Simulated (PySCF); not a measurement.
Consider C₅H₈Si (SMILES C=CC#C[SiH2]C).

Input file:

```
{"job": {"kind": "nmr", "xc": "PBE0", "basis": "pcSseg-1"}, "charge": 0, "multiplicity": 1}
C      3.348092     0.513729    -0.124576
C      2.503632     0.463562     0.900528
C      1.180580    -0.011369     0.794376
C      0.043443    -0.418159     0.713791
Si    -1.692980    -1.035664     0.595887
C     -2.765839     0.341047    -0.151381
H      3.057083     0.188071    -1.109461
H      4.354206     0.879524    -0.010292
H      2.801977     0.792505     1.889382
H     -2.157258    -1.371206     1.948758
H     -1.709401    -2.222342    -0.270091
H     -3.797467     0.017437    -0.261223
H     -2.403986     0.633805    -1.133298
H     -2.762759     1.228587     0.475459
```

Launched as:

```sh
OMP_NUM_THREADS=1 python probes_run.py task.json out
```

Geometry: GFN2-xTB.

All numbers below come from PBE0/pcSseg-1, SCF density, gas phase, non-relativistic (PySCF).

**What can the converged electron density and electron localisation function tell about the bonding?**

C–C (1.21 Å): ρ is about 2.7 e/Å³ halfway; the ELF peaks at about 0.85 between the atoms; a short, multiple covalent bond.
C–Si (1.85 Å): ρ at the midpoint is about 0.92 e/Å³; the ELF peaks at about 0.95 between the atoms: a covalent bond.
C–H (1.08 Å): the density is about 2 e/Å³ at the midpoint; the ELF climbs to about 1 towards the hydrogen, as it does in any bond to H: a covalent bond by its length.
C–C (1.33 Å): ρ is about 2.3 e/Å³ halfway; the ELF peaks at about 0.95 between the atoms (a short, multiple covalent bond).

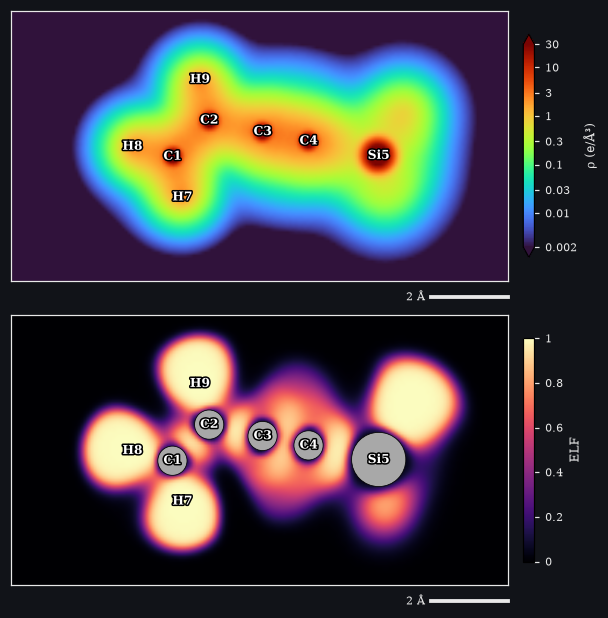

Computed electron density and electron localisation function on the plane of atoms C1, C2 and C3, in this order. Grey discs cover the atomic cores in the ELF map. 

Cost: the PBE0/pcSseg-1 NMR shielding run behind this (14 atoms in its input) took 61 s of wall time on one thread of Intel Xeon at 2.5 GHz, with a peak memory of 0.7 GiB. The host was shared with other jobs, which can slow a run.
